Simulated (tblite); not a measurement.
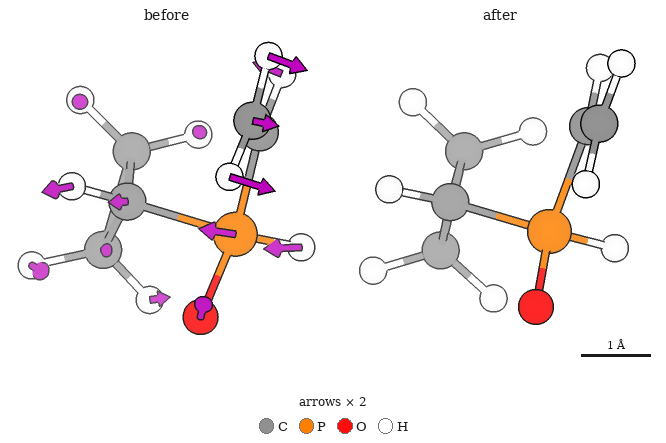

The structure of C₅H₉OP before (left) and after (right) a relaxation, at one scale. The purple arrows give the displacements, 2 times their true length.

Style: ball-and-stick. Shown from a free direction.

Theory: GFN2-xTB geometry optimisation, gas phase in tblite. 

**Describe what moved and what it gained.**

Over 84 geometry steps the energy falls by 0.576 eV. An H atom moves most after the best rigid fit: 0.36 Å. Largest moves by element: H 0.36 Å, O 0.32 Å, P 0.30 Å, C 0.21 Å. Among the contacts that change: C–P 1.742 → 1.808 Å, O–P 1.517 → 1.463 Å, C–P 1.850 → 1.814 Å, C–C 1.353 → 1.322 Å. Bond angles that change, for instance: O–P–C 98.4° → 115.1°, C–P–C 99.7° → 106.3°, C–P–O 121.1° → 114.7°.
